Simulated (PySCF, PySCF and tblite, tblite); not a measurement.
# C₄H₇F₃S: conformers and averaged spectra, part 4 of 4

PySCF and tblite. Atoms count from 0. The steps go on from the part before.

## Step 14: Shieldings, conformer 9: PBE0/pcSseg-1

What the job is given:

```
{"job": {"xc": "PBE0", "basis": "pcSseg-1", "kind": "nmr", "pop": false}, "charge": 0, "multiplicity": 1}
F      2.667791     0.495522     1.522051
C      1.723888     0.540090     0.568453
F      2.374404     0.597678    -0.605807
F      1.105008     1.722360     0.710115
C      0.791164    -0.651246     0.654694
C     -0.195412    -0.724167    -0.513948
C     -1.356245     0.251472    -0.384440
S     -2.392414    -0.200512     1.069021
H      0.254940    -0.591770     1.604132
H      1.425870    -1.538962     0.666548
H      0.330603    -0.527723    -1.451245
H     -0.596543    -1.738434    -0.558635
H     -1.990779     0.197158    -1.268991
H     -1.013632     1.274038    -0.241908
H     -3.133058     0.902485     1.053532
```

Output:

```text
coarse grid: 13568 points
cycle   1  E = -853.5110312522  dE =  1.020e+00  |g| = 8.695e-01  |ddm| = 3.331e+00
cycle   2  E = -853.4025373045  dE =  1.085e-01  |g| = 1.251e+00  |ddm| = 1.046e+00
cycle   3  E = -853.6416615231  dE = -2.391e-01  |g| = 6.031e-02  |ddm| = 5.967e-01
cycle   4  E = -853.6422423240  dE = -5.808e-04  |g| = 3.475e-02  |ddm| = 7.917e-02
cycle   5  E = -853.6425030140  dE = -2.607e-04  |g| = 5.394e-03  |ddm| = 3.074e-02
cycle   6  E = -853.6425097001  dE = -6.686e-06  |g| = 1.648e-03  |ddm| = 7.416e-03
final grid: 129000 points
cycle   7  E = -853.7120606570  dE = -4.699e-05  |g| = 1.025e-02  |ddm| = 2.754e-02
cycle   8  E = -853.7120413829  dE =  1.927e-05  |g| = 1.394e-02  |ddm| = 1.959e-02
cycle   9  E = -853.7120848858  dE = -4.350e-05  |g| = 8.665e-04  |ddm| = 1.151e-02
cycle  10  E = -853.7120850195  dE = -1.338e-07  |g| = 2.322e-04  |ddm| = 8.761e-04
cycle  11  E = -853.7120850286  dE = -9.115e-09  |g| = 7.281e-05  |ddm| = 1.959e-04
cycle  12  E = -853.7120850295  dE = -8.956e-10  |g| = 2.045e-05  |ddm| = 6.096e-05
converged SCF energy = -853.7120850295

GIAO shielding tensors (ppm)
atom      isotropic    diamagn.    paramagn.     s11        s22        s33       span
  0 F      245.797     469.811    -224.014    155.226    241.286    340.880    185.653
  1 C       50.428     241.532    -191.104     45.620     47.346     58.316     12.696
  2 F      261.039     474.330    -213.291    168.353    267.331    347.434    179.081
  3 F      256.171     475.964    -219.793    170.451    255.905    342.159    171.708
  4 C      154.249     250.781     -96.532    140.493    147.961    174.292     33.799
  5 C      162.037     247.634     -85.598    154.589    160.012    171.509     16.920
  6 C      157.776     249.286     -91.510    137.798    165.090    170.441     32.644
  7 S      633.735    1055.234    -421.498    493.050    540.906    867.250    374.200
  8 H       28.697      29.698      -1.001     23.613     29.931     32.547      8.934
  9 H       29.765      29.331       0.434     24.580     29.084     35.631     11.051
 10 H       29.487      30.987      -1.500     24.253     28.818     35.390     11.137
 11 H       30.182      30.558      -0.376     24.802     28.974     36.770     11.969
 12 H       28.754      30.093      -1.339     21.632     28.502     36.128     14.496
 13 H       28.647      31.714      -3.067     23.637     28.079     34.227     10.590
 14 H       30.157      29.417       0.740     22.198     27.193     41.080     18.882
```

It took 20 s on 1 thread of Arm Neoverse V1, shared host; peak memory 0.82 GiB.

Key values: HOMO -7.00 eV, LUMO 0.40 eV; dipole 1.80 D.

## Step 15: Shieldings, conformer 10: PBE0/pcSseg-1

What the job is given:

```
{"job": {"xc": "PBE0", "basis": "pcSseg-1", "kind": "nmr", "pop": false}, "charge": 0, "multiplicity": 1}
F     -2.799388     1.279494    -0.542567
C     -1.604591     0.968257    -0.013301
F     -1.762564     0.982391     1.317040
F     -0.789127     1.993736    -0.309856
C     -1.099201    -0.363675    -0.533951
C      0.101880    -0.897355     0.249236
C      1.339540    -0.023068     0.107014
S      2.767609    -0.907521     0.850762
H     -0.848339    -0.226298    -1.587709
H     -1.930453    -1.067347    -0.460413
H     -0.157685    -0.989106     1.305958
H      0.332396    -1.897049    -0.125098
H      1.228184     0.924455     0.631514
H      1.570533     0.160247    -0.942947
H      3.646791     0.070828     0.652196
```

Output:

```text
coarse grid: 13568 points
cycle   1  E = -853.5107841891  dE =  1.020e+00  |g| = 8.709e-01  |ddm| = 3.339e+00
cycle   2  E = -853.4011812318  dE =  1.096e-01  |g| = 1.256e+00  |ddm| = 1.067e+00
cycle   3  E = -853.6422215149  dE = -2.410e-01  |g| = 6.231e-02  |ddm| = 6.069e-01
cycle   4  E = -853.6428721130  dE = -6.506e-04  |g| = 3.416e-02  |ddm| = 8.136e-02
cycle   5  E = -853.6431243530  dE = -2.522e-04  |g| = 5.342e-03  |ddm| = 2.977e-02
cycle   6  E = -853.6431309665  dE = -6.614e-06  |g| = 2.005e-03  |ddm| = 8.104e-03
final grid: 129000 points
cycle   7  E = -853.7116375842  dE = -4.387e-05  |g| = 1.068e-02  |ddm| = 2.860e-02
cycle   8  E = -853.7116162484  dE =  2.134e-05  |g| = 1.460e-02  |ddm| = 2.090e-02
cycle   9  E = -853.7116637732  dE = -4.752e-05  |g| = 8.651e-04  |ddm| = 1.218e-02
cycle  10  E = -853.7116639011  dE = -1.279e-07  |g| = 2.497e-04  |ddm| = 8.796e-04
cycle  11  E = -853.7116639119  dE = -1.079e-08  |g| = 6.751e-05  |ddm| = 1.963e-04
cycle  12  E = -853.7116639127  dE = -7.624e-10  |g| = 2.057e-05  |ddm| = 5.533e-05
converged SCF energy = -853.7116639127

GIAO shielding tensors (ppm)
atom      isotropic    diamagn.    paramagn.     s11        s22        s33       span
  0 F      245.888     469.869    -223.980    156.795    239.335    341.536    184.741
  1 C       51.046     241.794    -190.748     46.682     49.276     57.181     10.500
  2 F      263.022     474.919    -211.898    171.478    275.899    341.687    170.209
  3 F      247.384     476.434    -229.050    160.807    248.655    332.690    171.884
  4 C      148.424     250.054    -101.629    134.813    146.746    163.714     28.900
  5 C      160.770     248.695     -87.925    146.853    158.249    177.208     30.355
  6 C      156.818     249.135     -92.316    137.342    162.109    171.005     33.663
  7 S      611.548    1053.980    -442.432    461.022    508.614    865.009    403.988
  8 H       29.678      30.527      -0.849     25.845     28.993     34.195      8.351
  9 H       29.358      29.175       0.183     24.368     28.612     35.094     10.726
 10 H       29.680      31.082      -1.402     25.057     30.019     33.962      8.905
 11 H       30.207      30.681      -0.474     24.265     30.639     35.717     11.453
 12 H       28.626      31.808      -3.181     21.217     29.698     34.964     13.746
 13 H       29.203      31.548      -2.345     22.365     30.795     34.448     12.083
 14 H       29.811      28.735       1.076     21.798     27.112     40.521     18.723
```

It took 20 s on 1 thread of Arm Neoverse V1, shared host; peak memory 0.83 GiB.

This run: HOMO -6.93 eV, LUMO 0.47 eV; dipole 1.55 D.

## Step 16: Boltzmann average: properties at PBE0/pcSseg-1

What the job is given:

```
{"job": {"study": "conf", "smiles": "FC(F)(F)CCCS", "search": {"seed": 974, "n_embed": 150, "ff_keep": 22, "window": 3.0, "nmax": 10, "temps": [200, 250, 298.15, 350, 400], "t_ref": 298.15, "order": 0.0005}, "level": {"nmr": {"xc": "PBE0", "basis": "pcSseg-1"}}, "kind": "conf"}, "charge": 0, "multiplicity": 1}
F     -2.634726     0.545090     0.564268
C     -1.997490    -0.506411     0.023226
F     -2.825357    -1.018653    -0.899268
F     -1.894078    -1.425536     0.996014
C     -0.654491    -0.128478    -0.562276
C      0.271701     0.439949     0.512784
C      1.640464     0.783550    -0.054142
S      2.511131    -0.675412    -0.730429
H     -0.829917     0.604581    -1.351878
H     -0.217394    -1.025477    -1.006744
H     -0.169535     1.345953     0.935549
H      0.380334    -0.290664     1.318462
H      2.276506     1.231539     0.708075
H      1.555393     1.470675    -0.895173
H      2.583045    -1.342717     0.419619
```

Output:

```text
conformer  sym    E(xTB)   E(DFT)   G(298.15 K)  weight  dipole/D
    1     C1      0.000    0.000    0.000   0.3206    2.133
    2     C1      0.889    0.783    0.587   0.1191    1.808
    3     C1      0.652    0.421    0.675   0.1026    2.864
    4     C1      0.961    1.144    1.186   0.0433    1.535
    5     C1      1.106    0.519    0.474   0.1441    2.073
    6     C1      1.561    1.296    0.960   0.0635    3.182
    7     C1      0.826    0.040    0.582   0.1200    1.581
    8     C1      1.385    1.227    1.232   0.0401    2.853
    9     C1      1.794    1.500    1.377   0.0314    1.802
   10     C1      2.264    2.012    1.803   0.0153    1.549

mean shielding (ppm) by class
class atoms           200 K      250 K   298.15 K      350 K      400 K
  0 F  0,2,3        255.945    255.835    255.745    255.662    255.594
  1 C  1             50.654     50.698      50.73     50.754     50.771
  2 C  4            150.856     150.77    150.695    150.628    150.578
  3 C  5            155.985    156.012    156.056    156.111    156.164
  4 C  6            156.008     156.08     156.13     156.17    156.201
  5 S  7            603.315     602.71    602.329    602.081    601.946
  6 H  8,9           29.338     29.366     29.386     29.401     29.411
  7 H  10,11          29.91     29.902     29.897     29.893      29.89
  8 H  12,13         29.114     29.111     29.106     29.102     29.097
  9 H  14             30.29     30.264     30.246     30.232     30.221
```

The search (ETKDG and KDG, MMFF94s, GFN2-xTB) embedded 150 structures, kept 14 distinct ones after the force field and 14 after xTB; 10 were carried on (window 3.0 kcal/mol at the search's own energies). Energies: PBE0/pcSseg-1 with D3(BJ).

Conformer by conformer (298 K):

| no. | group | mirror pair | ΔE xTB | ΔE DFT | ΔG | weight (%) | μ (D) | C1–C4–C5–C6 (°) | C4–C5–C6–S7 (°) | C5–C6–S7–H14 (°) | A, B, C (GHz) |
| --- | --- | --- | --- | --- | --- | --- | --- | --- | --- | --- | --- |
| 1 | C1 | yes | 0.00 | 0.00 | 0.00 | 32.1 | 2.13 | 178 | -62 | -62 | 3.53, 0.73, 0.69 |
| 2 | C1 | yes | 0.89 | 0.78 | 0.59 | 11.9 | 1.81 | 179 | 176 | 62 | 4.47, 0.60, 0.59 |
| 3 | C1 | yes | 0.65 | 0.42 | 0.68 | 10.3 | 2.86 | 81 | 63 | 66 | 3.36, 0.84, 0.80 |
| 4 | C1 | yes | 0.96 | 1.14 | 1.19 | 4.3 | 1.53 | 67 | 171 | 66 | 4.12, 0.71, 0.69 |
| 5 | C1 | yes | 1.11 | 0.52 | 0.47 | 14.4 | 2.07 | 175 | 66 | -80 | 3.62, 0.71, 0.67 |
| 6 | C1 | yes | 1.56 | 1.30 | 0.96 | 6.3 | 3.18 | 177 | 63 | 177 | 3.59, 0.72, 0.69 |
| 7 | C1 | yes | 0.83 | 0.04 | 0.58 | 12.0 | 1.58 | -64 | -59 | 89 | 3.10, 0.95, 0.88 |
| 8 | C1 | yes | 1.39 | 1.23 | 1.23 | 4.0 | 2.85 | 67 | 176 | -65 | 4.09, 0.71, 0.69 |
| 9 | C1 | yes | 1.79 | 1.50 | 1.38 | 3.1 | 1.80 | -77 | -65 | 170 | 3.32, 0.85, 0.81 |
| 10 | C1 | yes | 2.26 | 2.01 | 1.80 | 1.5 | 1.55 | -65 | -171 | -177 | 4.13, 0.71, 0.69 |

Energies in kcal/mol. ΔG holds xTB vibrations and rotation, symmetry numbers and mirror pairs.

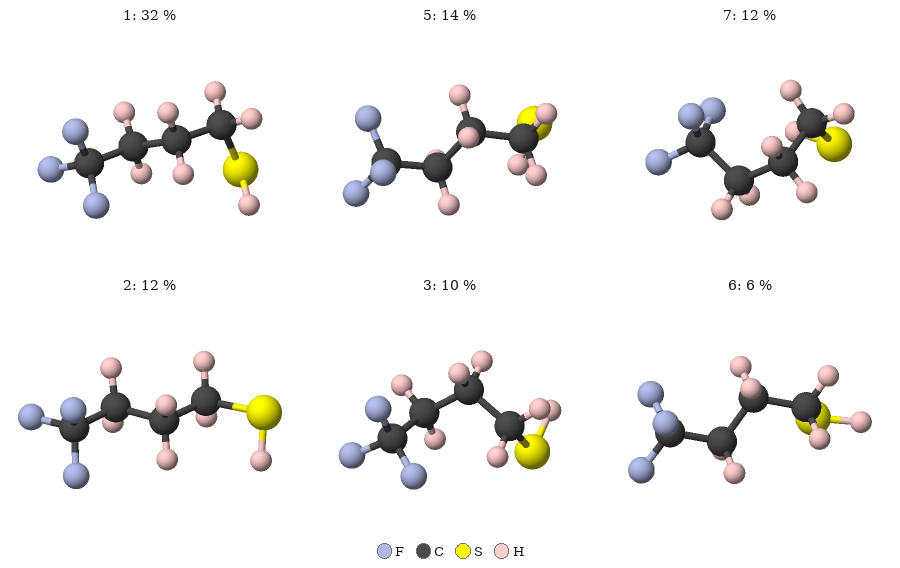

Conformers, most populated first.

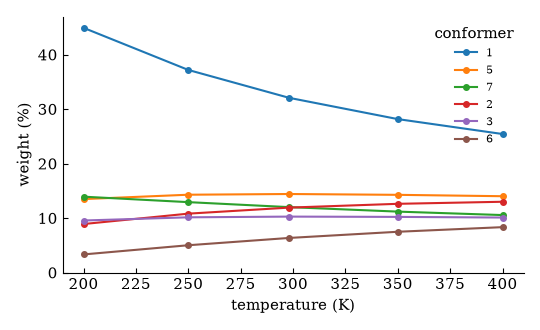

Weights against temperature.

Other ways of weighting, at the same temperature:

| scheme | 1 | 5 | 7 | 2 | 3 | 6 | mean μ (D) |
| --- | --- | --- | --- | --- | --- | --- | --- |
| DFT free energy | 32 | 14 | 12 | 12 | 10 | 6 | 2.15 |
| DFT energy, symmetry counted | 28 | 12 | 26 | 7 | 14 | 3 | 2.08 |
| DFT energy alone | 28 | 12 | 26 | 7 | 14 | 3 | 2.08 |
| xTB energy, symmetry counted | 42 | 6 | 10 | 9 | 14 | 3 | 2.14 |
| xTB free energy | 44 | 7 | 4 | 14 | 9 | 6 | 2.15 |
| lowest conformer only | 100 | 0 | 0 | 0 | 0 | 0 | 2.13 |
| equal weights | 10 | 10 | 10 | 10 | 10 | 10 | 2.14 |
| conformers found from three starts alone | 95 | 0 | 0 | 0 | 0 | 0 | 2.11 |

Shifts against references run at the same level (13C TMS 186.9, 1H TMS 31.72, 33S CS2 504, 19F CFCl3 170.9 ppm of shielding), by class of atoms, at 298 K:

| atoms | environment | no. 1 | no. 5 | no. 7 | average |
| --- | --- | --- | --- | --- | --- |
| C1 | CF3 carbon | 136.5 | 136.2 | 136.2 | 136.2 |
| C4 | sp3 CH2 | 36.7 | 36.8 | 32.8 | 36.2 |
| C5 | sp3 CH2 | 31.1 | 30.5 | 29.4 | 30.9 |
| C6 | sp3 CH2 bonded to S | 31.7 | 31.0 | 28.7 | 30.8 |
| H12, H13 | hydrogen on an sp3 CH2 bonded to S | 2.58 | 2.57 | 2.68 | 2.61 |
| H8, H9 | hydrogen on an sp3 CH2 | 2.51 | 2.03 | 2.49 | 2.33 |
| H10, H11 | hydrogen on an sp3 CH2 | 1.77 | 1.90 | 1.81 | 1.82 |
| H14 | hydrogen on a thiol sulfur | 1.21 | 1.62 | 1.94 | 1.47 |
| F0, F2, F3 | fluorine of a CF3 group | -86.0 | -85.8 | -82.1 | -84.8 |
| S7 | thiol sulfur | -98 | -101 | -121 | -99 |

Effective distances for nuclear Overhauser effects, ⟨r⁻⁶⟩^(−1/6) over all pairs of two classes (Å): H10···H12 2.59; H8···H10 2.64; H12···H14 2.75; H10···H14 3.04; H8···H12 3.06; H8···H14 3.21.

## Step 17: What came out

This closing draws on all 4 parts.

| quantity | value |
| --- | --- |
| conformers | 10; the first in weight is no. 1 (C1), 32 % at 298 K |
| root-mean-square dipole | 2.19 D |
| averaged 13C shifts (PBE0/pcSseg-1) | 136.2, 36.2, 30.9, 30.8 ppm |
| averaged 1H shifts (PBE0/pcSseg-1) | 2.61, 2.33, 1.82, 1.47 ppm |
| averaged 19F shifts (PBE0/pcSseg-1) | -84.8 ppm |

Conformer 1 leads with 32 % at 298 K, and its share goes from 45 % at 200 K to 25 % at 400 K. Among conformers over 5 %, C5 differs by 8.7 ppm, while the average moves by 0.2 ppm from 200 to 400 K. Protons on O, N, S or Se exchange and bind to solvent, so their values hold for the lone molecule only.
